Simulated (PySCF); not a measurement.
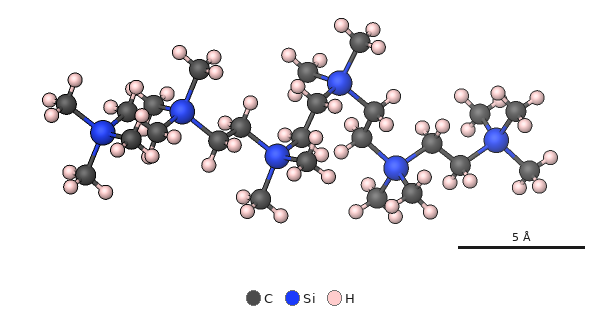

**Figure 1.** The input geometry (ball-and-stick view, seen at a tilt). Bond lengths as drawn: C–C 1.53 Å, C–H 1.09 Å and C–Si 1.91 to 1.92 Å.

## NMR shielding calculation, with input and output: C$_{24}$H$_{62}$Si$_{6}$

C$_{24}$H$_{62}$Si$_{6}$, SMILES C[Si](C)(C)CC[Si](C)(C)CC[Si](C)(C)CC[Si](C)(C)CC[Si](C)(C)CC[Si](C)(C)C, computed with GIAO KT3/pcSseg-1 NMR shielding, non-relativistic, gas phase (PySCF 2.14.0).

The geometry comes from this level: GFN2-xTB. Figures and captions count atoms from 1; the log counts them from 0 in places.

## The input
```
{"job": {"kind": "nmr", "xc": "KT3", "basis": "pcSseg-1", "pop": false}, "charge": 0, "multiplicity": 1}
C     10.253047     0.201106    -2.431766
Si    10.201941     0.148189    -0.522368
C     11.683927    -0.872779     0.116043
C     10.322300     1.925679     0.168071
C      8.579405    -0.677808     0.071433
C      7.316415     0.055936    -0.383761
Si     5.686444    -0.761361     0.203445
C      5.639690    -0.809666     2.113690
C      5.570638    -2.538170    -0.491236
C      4.223753     0.288011    -0.452808
C      2.847881    -0.252623    -0.057234
Si     1.384054     0.802383    -0.703174
C      1.449886     0.909176    -2.610303
C      1.466509     2.564296     0.033173
C     -0.270247    -0.024873    -0.206845
C     -0.473327    -0.140543     1.304821
Si    -2.077028    -1.056210     1.816548
C     -1.985392    -2.887219     1.277215
C     -2.209683    -0.985777     3.721078
C     -3.628096    -0.207341     1.075118
C     -3.975141    -0.657720    -0.345715
Si    -5.443908     0.298436    -1.114380
C     -5.772443    -0.403010    -2.860745
C     -5.004654     2.154063    -1.253226
C     -6.995141     0.069473    -0.015741
C     -8.250498     0.747623    -0.568982
Si    -9.791098     0.520889     0.544954
C    -11.272644     1.414101    -0.262964
C     -9.466409     1.277161     2.269219
C    -10.196535    -1.337173     0.726884
H     10.164926    -0.794538    -2.856504
H      9.443679     0.802114    -2.834855
H     11.184935     0.627904    -2.790796
H     11.653189    -1.891656    -0.256853
H     12.626585    -0.437369    -0.199796
H     11.693371    -0.921600     1.200325
H     10.273828     1.931055     1.252975
H     11.256054     2.399844    -0.119354
H      9.513942     2.550537    -0.199232
H      8.579713    -0.738139     1.160124
H      8.540396    -1.705694    -0.290204
H      7.318803     0.116355    -1.472344
H      7.357473     1.083411    -0.021519
H      4.720973    -1.259751     2.477356
H      6.465131    -1.387549     2.518252
H      5.703189     0.190311     2.533017
H      5.595836    -2.536679    -1.577127
H      4.649849    -3.025263    -0.185224
H      6.394020    -3.155581    -0.145082
H      4.318944     1.310596    -0.087052
H      4.279295     0.347056    -1.539925
H      2.750304    -1.273085    -0.429319
H      2.797461    -0.317842     1.029817
H      2.354150     1.405671    -2.947230
H      1.429544    -0.078196    -3.061404
H      0.605633     1.465910    -3.005352
H      1.479415     2.538417     1.118547
H      2.359452     3.089342    -0.291815
H      0.610220     3.159371    -0.270459
H     -1.098158     0.545838    -0.627839
H     -0.325598    -1.019785    -0.649538
H     -0.477054     0.862176     1.733667
H      0.385549    -0.654004     1.738984
H     -1.132614    -3.386559     1.727912
H     -2.877039    -3.431189     1.575175
H     -1.888792    -2.982295     0.200241
H     -3.098706    -1.498799     4.073418
H     -2.260613     0.038902     4.075079
H     -1.351883    -1.453343     4.193326
H     -4.488439    -0.397476     1.717933
H     -3.479616     0.873101     1.078393
H     -3.099303    -0.541094    -0.983354
H     -4.198665    -1.724320    -0.329773
H     -6.578430     0.129270    -3.355404
H     -4.892288    -0.321434    -3.490979
H     -6.048594    -1.452095    -2.818384
H     -5.790926     2.711869    -1.752762
H     -4.858304     2.601959    -0.274968
H     -4.090486     2.300565    -1.821159
H     -7.196147    -0.995008     0.109629
H     -6.795944     0.462546     0.981323
H     -8.456575     0.351517    -1.563744
H     -8.048371     1.810996    -0.700855
H    -11.077672     2.475262    -0.382350
H    -11.491199     1.009144    -1.246071
H    -12.169439     1.312004     0.339812
H     -8.649554     0.773838     2.777154
H     -9.207624     2.329263     2.195445
H    -10.342139     1.200121     2.906627
H     -9.388485    -1.874379     1.213782
H    -11.092922    -1.491032     1.320099
H    -10.361929    -1.800871    -0.241026
```

The first line tells a small driver script what to run in PySCF; the rest is the geometry in Å.

Command:
```bash
OMP_NUM_THREADS=4 python <driver script> task.json out
```

## What the program printed
```
start: PBE on a coarse grid of 69923 points
cycle   1  E = -2685.4132479069  dE =  1.003e+00  |g| = 1.900e+00  |ddm| = 8.598e+00
cycle   2  E = -2684.1565749955  dE =  1.257e+00  |g| = 2.828e+00  |ddm| = 4.477e+00
cycle   3  E = -2686.3591482497  dE = -2.203e+00  |g| = 1.323e-01  |ddm| = 2.983e+00
cycle   4  E = -2686.3620253829  dE = -2.877e-03  |g| = 8.460e-02  |ddm| = 2.661e-01
cycle   5  E = -2686.3638453105  dE = -1.820e-03  |g| = 2.024e-02  |ddm| = 1.079e-01
cycle   6  E = -2686.3639482456  dE = -1.029e-04  |g| = 3.802e-03  |ddm| = 2.492e-02
final grid: 596220 points
cycle   7  E = -2718.3024442040  dE = -9.820e-02  |g| = 2.945e-01  |ddm| = 7.530e-01
cycle   8  E = -2718.3060664618  dE = -3.622e-03  |g| = 1.372e-01  |ddm| = 2.182e-01
cycle   9  E = -2718.3071512184  dE = -1.085e-03  |g| = 1.940e-02  |ddm| = 8.907e-02
cycle  10  E = -2718.3072546574  dE = -1.034e-04  |g| = 2.864e-03  |ddm| = 2.295e-02
cycle  11  E = -2718.3072569539  dE = -2.296e-06  |g| = 1.437e-03  |ddm| = 5.263e-03
cycle  12  E = -2718.3072558993  dE =  1.055e-06  |g| = 2.030e-04  |ddm| = 2.170e-03
cycle  13  E = -2718.3072565223  dE = -6.230e-07  |g| = 1.026e-04  |ddm| = 3.466e-04
cycle  14  E = -2718.3072580467  dE = -1.524e-06  |g| = 1.765e-05  |ddm| = 1.345e-04
converged SCF energy = -2718.3072580467

GIAO shielding tensors (ppm)
atom      isotropic    diamagn.    paramagn.     s11        s22        s33       span
  0 C      187.795     249.340     -61.545    182.421    186.811    194.153     11.732
  1 Si     360.561     877.656    -517.095    351.628    362.411    367.644     16.016
  2 C      185.061     240.287     -55.227    180.922    182.166    192.095     11.173
  3 C      187.775     249.621     -61.846    182.355    186.807    194.164     11.809
  4 C      170.779     247.741     -76.962    165.178    166.629    180.530     15.352
  5 C      171.295     274.736    -103.440    165.993    166.608    181.285     15.292
  6 Si     358.033     894.924    -536.891    346.139    358.721    369.239     23.100
  7 C      190.965     262.776     -71.811    184.764    186.253    201.877     17.112
  8 C      190.998     262.492     -71.494    184.627    186.319    202.049     17.423
  9 C      171.815     263.763     -91.947    165.606    168.148    181.692     16.086
 10 C      174.416     275.892    -101.476    165.107    176.921    181.220     16.113
 11 Si     360.097     898.924    -538.828    354.322    356.554    369.415     15.093
 12 C      187.926     264.603     -76.677    183.752    186.363    193.662      9.909
 13 C      190.805     265.291     -74.486    184.789    192.870    194.756      9.967
 14 C      169.431     273.308    -103.877    162.442    168.431    177.421     14.979
 15 C      169.303     269.649    -100.347    162.789    166.739    178.381     15.592
 16 Si     362.996     895.120    -532.124    350.513    361.243    377.232     26.718
 17 C      190.476     263.755     -73.279    183.986    190.898    196.544     12.558
 18 C      184.805     260.540     -75.736    178.796    183.891    191.727     12.932
 19 C      172.093     271.483     -99.390    164.315    169.660    182.304     17.989
 20 C      168.275     267.475     -99.200    158.302    166.527    179.996     21.694
 21 Si     359.921     896.551    -536.630    354.269    355.405    370.088     15.818
 22 C      188.033     260.627     -72.594    183.161    186.579    194.359     11.198
 23 C      190.732     264.959     -74.227    184.800    192.383    195.013     10.213
 24 C      174.669     275.296    -100.627    165.725    177.484    180.798     15.073
 25 C      171.524     248.416     -76.893    165.311    168.784    180.476     15.166
 26 Si     360.293     878.594    -518.300    351.511    361.941    367.428     15.917
 27 C      185.049     240.905     -55.856    180.935    182.042    192.170     11.235
 28 C      187.773     252.457     -64.684    182.660    186.624    194.034     11.374
 29 C      187.844     248.782     -60.939    182.606    186.719    194.206     11.601
 30 H       31.938      29.608       2.330     27.912     29.589     38.314     10.401
 31 H       31.531      38.904      -7.373     26.618     30.858     37.117     10.499
 32 H       31.834      16.931      14.903     27.438     28.872     39.191     11.753
 33 H       31.810      22.057       9.753     27.473     29.918     38.039     10.566
 34 H       31.769       9.926      21.844     27.225     28.920     39.163     11.938
 35 H       31.811      22.326       9.485     27.472     29.933     38.027     10.554
 36 H       31.943      30.134       1.809     27.924     29.606     38.298     10.374
 37 H       31.835      17.171      14.664     27.433     28.881     39.193     11.760
 38 H       31.532      39.115      -7.583     26.628     30.848     37.121     10.493
 39 H       31.267      32.690      -1.422     25.031     33.816     34.955      9.924
 40 H       31.263      32.380      -1.117     25.018     33.807     34.965      9.946
 41 H       31.321      49.477     -18.156     24.840     34.073     35.050     10.210
 42 H       31.320      49.792     -18.472     24.832     34.117     35.010     10.179
 43 H       31.593      45.635     -14.042     26.308     30.392     38.078     11.770
 44 H       31.587      33.820      -2.234     26.489     30.178     38.092     11.603
 45 H       32.101      40.965      -8.864     28.265     29.611     38.427     10.162
 46 H       32.105      40.454      -8.350     28.324     29.452     38.539     10.215
 47 H       31.595      45.461     -13.866     26.289     30.527     37.969     11.680
 48 H       31.587      33.619      -2.032     26.547     30.127     38.085     11.538
 49 H       31.407      44.949     -13.542     24.745     34.603     34.871     10.126
 50 H       31.291      44.644     -13.353     24.600     34.484     34.788     10.189
 51 H       31.456      53.094     -21.638     24.686     34.700     34.984     10.298
 52 H       31.018      53.441     -22.423     23.638     33.741     35.675     12.038
 53 H       31.554      39.919      -8.365     26.204     30.341     38.117     11.914
 54 H       31.974      43.429     -11.455     28.815     29.298     37.810      8.995
 55 H       31.896      42.319     -10.424     27.126     29.962     38.599     11.473
 56 H       31.690      44.449     -12.759     28.301     29.733     37.037      8.737
 57 H       31.605      40.205      -8.600     26.255     30.380     38.181     11.926
 58 H       31.980      43.028     -11.048     27.195     29.684     39.060     11.865
 59 H       31.115      52.372     -21.258     23.951     31.488     37.904     13.954
 60 H       31.172      51.936     -20.764     26.493     32.566     34.459      7.966
 61 H       31.177      48.930     -17.752     26.275     32.977     34.279      8.004
 62 H       31.232      49.678     -18.446     24.286     32.504     36.905     12.619
 63 H       31.997      41.449      -9.453     27.326     29.524     39.140     11.814
 64 H       31.899      37.406      -5.507     27.126     29.719     38.853     11.728
 65 H       31.281      45.572     -14.291     28.329     29.786     35.729      7.400
 66 H       31.900      35.211      -3.311     27.267     29.740     38.692     11.425
 67 H       31.891      39.659      -7.769     28.512     29.560     37.600      9.088
 68 H       31.875      38.907      -7.031     27.045     29.873     38.707     11.662
 69 H       31.284      45.912     -14.628     23.968     33.143     36.741     12.772
 70 H       31.088      51.738     -20.650     26.690     32.718     33.856      7.166
 71 H       31.094      52.242     -21.148     24.521     31.435     37.326     12.806
 72 H       31.215      45.641     -14.427     26.047     33.291     34.307      8.259
 73 H       31.573      32.401      -0.828     26.523     30.082     38.113     11.590
 74 H       31.917      42.870     -10.953     27.107     30.217     38.426     11.319
 75 H       32.006      37.541      -5.535     28.753     28.995     38.270      9.517
 76 H       31.588      35.280      -3.692     26.250     30.331     38.183     11.933
 77 H       31.649      44.564     -12.915     28.431     29.633     36.881      8.450
 78 H       31.987      46.765     -14.777     27.194     29.614     39.154     11.960
 79 H       31.498      49.006     -17.508     25.010     34.029     35.457     10.447
 80 H       31.041      52.884     -21.843     23.872     33.834     35.416     11.544
 81 H       31.264      30.785       0.480     25.015     33.537     35.241     10.227
 82 H       31.376      34.545      -3.169     25.147     33.770     35.210     10.063
 83 H       31.803      24.086       7.717     27.398     30.002     38.010     10.612
 84 H       31.803      20.438      11.365     27.452     29.831     38.126     10.674
 85 H       31.763      11.333      20.430     27.200     28.923     39.166     11.966
 86 H       31.523      41.450      -9.927     26.516     30.741     37.310     10.794
 87 H       31.934      33.643      -1.709     28.042     29.559     38.200     10.158
 88 H       31.829      20.380      11.449     27.411     28.898     39.177     11.766
 89 H       31.528      38.856      -7.328     26.451     31.007     37.126     10.675
 90 H       31.830      17.417      14.413     27.494     28.794     39.203     11.709
 91 H       31.941      27.105       4.836     27.927     29.484     38.411     10.483
```

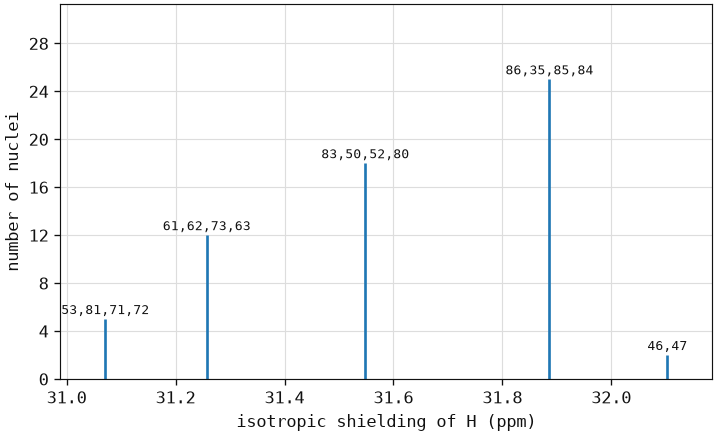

**Figure 2.** Isotropic shieldings of the hydrogen nuclei in this fixed geometry, labelled by atom number; shielding grows to the right, so chemical shift grows to the left. The least shielded is H53 (31.0 ppm), the most shielded H47 (32.1 ppm).

## Results in brief

```json
{"quantity": "outcome", "value": "converged"}
{"quantity": "total energy", "value": "−2718.307258 hartree"}
{"quantity": "HOMO", "value": "−5.71 eV"}
{"quantity": "LUMO", "value": "−0.13 eV"}
{"quantity": "dipole moment", "value": "0.06 D"}
{"quantity": "isotropic shielding, C", "value": "168.3 to 191.0 ppm"}
{"quantity": "isotropic shielding, Si", "value": "358.0 to 363.0 ppm"}
{"quantity": "isotropic shielding, H", "value": "31.0 to 32.1 ppm"}
{"quantity": "hardware", "value": "4 CPU threads, shared host"}
{"quantity": "wall time", "value": "47 s (CPU time 2.6 min)"}
{"quantity": "peak memory", "value": "2 GiB"}
```

Hardware: 4 threads of Intel Xeon Platinum 8488C. The machine was shared with other jobs.
